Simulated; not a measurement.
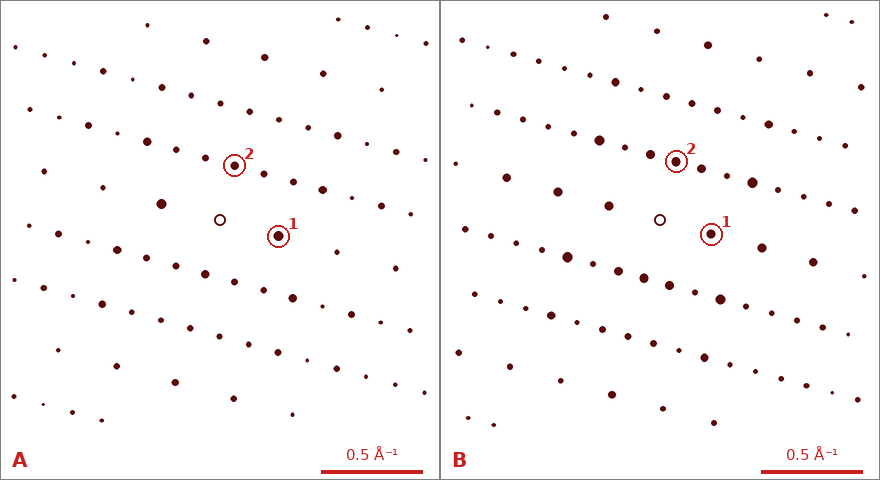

Kinematic electron diffraction patterns (300 kV, B = 0.5 Å², same scale) along [110] of the run's own cell, for the start and the end of one relaxation of PtBr with DFT PBE, scalar-relativistic, plane waves, PAW. k mesh 12×12×8. The start is a generated model structure, and the relaxation ends in the nearest stationary point of its symmetry, not necessarily the ground state. Spot 1 is 0 0 -2 and spot 2 is -1 1 0 in both.

Start structure:

```
CELL_PARAMETERS angstrom
4.14383 0.00000 0.00000
-2.07191 3.58866 0.00000
0.00000 0.00000 6.63619
ATOMIC_POSITIONS crystal
Pt 0.33333 0.66667 0.00000
Pt 0.66667 0.33333 0.50000
Br 0.33333 0.66667 0.38210
Br 0.66667 0.33333 0.88210
```

Q: Which pattern belongs to the start structure, and which to the relaxed one?

A: A is the start: its cell gives d(1) = 3.318 Å, d(2) = 3.589 Å and an angle of 90.0°. B is the relaxed structure, with d(1) = 3.808 Å (+14.8 %), d(2) = 3.336 Å (-7.0 %) and 90.0°.

Q: Name reflections whose intensity changes strongly on relaxation.

A: 0 0 4 goes from 4.9 to 57 % of the strongest spot; 1 -1 -4 goes from 1.1 to 11 % of the strongest spot; 0 0 6 goes from 9.6 to 46 % of the strongest spot.

Q: What did the relaxation do to the structure and the energy?

A: The volume changed by -0.9 % to 24.46 Å³ an atom; with the mean shift removed, the atoms moved by up to 0.24 Å relative to the cell; the space group stayed P6_3mc (No. 186); the free energy fell by 42 meV an atom. Relaxed cell: a = 3.852 Å, b = 3.852 Å, c = 7.615 Å, α = 90.00°, β = 90.00°, γ = 120.00°.

The PBE cell relaxation behind this (4 atoms in its input) took 89 s on one thread of AMD EPYC 9B45 (Zen 5), with a peak memory of 0.55 GiB. The command was `dft run input.yaml --threads 1 --pin off --max-ram 2560MiB --backend cpu --events-out ev --progress --plain --runs-dir out`. The host was shared, and the program was a development build.
